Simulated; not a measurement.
# 1T-MnSe2 under Y2CO2 MXene, AB: dipole of the cell against applied field, fitted and tested on a withheld row

System: 1T-MnSe2 under Y2CO2 MXene, AB, 2 Se, 1 Mn, 2 O, 2 Y and 1 C in the cell. Cell as run: a = 3.518, b = 3.518, c = 28.077 Å, angles 90.0, 90.0, 120.0°, 8 atoms. From the study “Stack of 1T-MnSe2 under Y2CO2 MXene, shifted by a third of the diagonal in a perpendicular field”.

Method: plane-wave DFT, LDA+U, built-in PAW; response to a field along the normal, atoms held. The program's warnings: filled band counts differ across k points, stability check not made and vacuum below Fermi. There is no gap over 0.03 eV, with or without the field. Spin-orbit coupling is left out.

Computed values, one withheld:

```
applied field (V/Å)  dipole of the cell (e·Å)
              -0.05                   -0.0391
                  0                   -0.0043
               0.05                         ?
                0.1                    0.0653
                0.2                    0.1351
                0.3                    0.2048
```

**Question.** What dipole of the cell should the row at applied field = 0.05 V/Å hold? Fit a suitable law to the other rows.

**Law.** In a weak field the induced dipole is proportional to the field, so the points should lie on a straight line whose intercept is the permanent dipole. In symbols, p = c0 + c1 F, with dipole of the cell in e·Å.

**Fit.** Least squares on 5 rows: the means are 0.11 for F and 0.07236 for the value; the sums about the means are Sxx = 0.082 and Sxy = 0.057147. So c1 = Sxy/Sxx = 0.696915 and c0 = 0.07236 − c1 × 0.11 = -0.0043006.

```
applied field (V/Å)  computed       fit  computed − fit
              -0.05   -0.0391  -0.03915         0.00005
                  0   -0.0043  -0.00430         0.00000
                0.1    0.0653   0.06539        -0.00009
                0.2    0.1351   0.13508         0.00002
                0.3    0.2048   0.20477         0.00003
```

The slope, 0.697 e Å²/V, is the response of the cell; times 14.40 eV Å it is a polarisability volume α of 10 Å³. Over the cell's area of 10.72 Å², 4πα/A = 11.8 Å, which in a slab model is d (1 − 1/ε).

**Prediction.** At applied field = 0.05 V/Å the law predicts 0.03055 e·Å. The computed value is 0.0305 e·Å, within one unit of its last digit of the prediction. The row lies between fitted rows, so this is an interpolation. The miss is of the size of the rounding of the printed values.

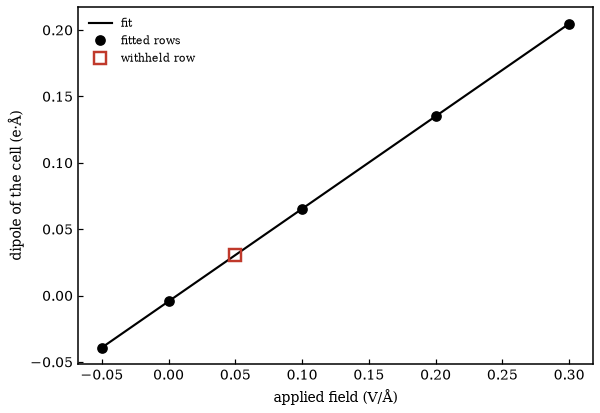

The rows, the fitted law and the withheld row.

Wall times in the study that this comes from, which may hold more runs than are used here (LDA+U, spin-polarised, Y2MnCSe2O2, 8 atoms, k-mesh 18×18×1, cutoff 420 eV), all on 4 threads of Arm Neoverse V2, shared host:

| run | runs | wall time |
| --- | --- | --- |
| SCF, bands and DOS | 2 | 2.4 to 2.5 min each |
| SCF and bands | 4 | 2.1 to 2.4 min each |

[Logs are printed without paths, hosts, clocks, repeated set-up lines and the standing remarks that a program may print on its own settings, such as how far it seeks lower states.]

[Hosts, paths, dates, database ids (printed as entryN), source tags and the programs' standing remarks are cut or masked in the printed files.]

[Maps of the electrostatic potential energy from the program leave out the sawtooth potential of an applied field or a dipole correction, so their vacuum need not be flat; planar profiles and work functions include it.]
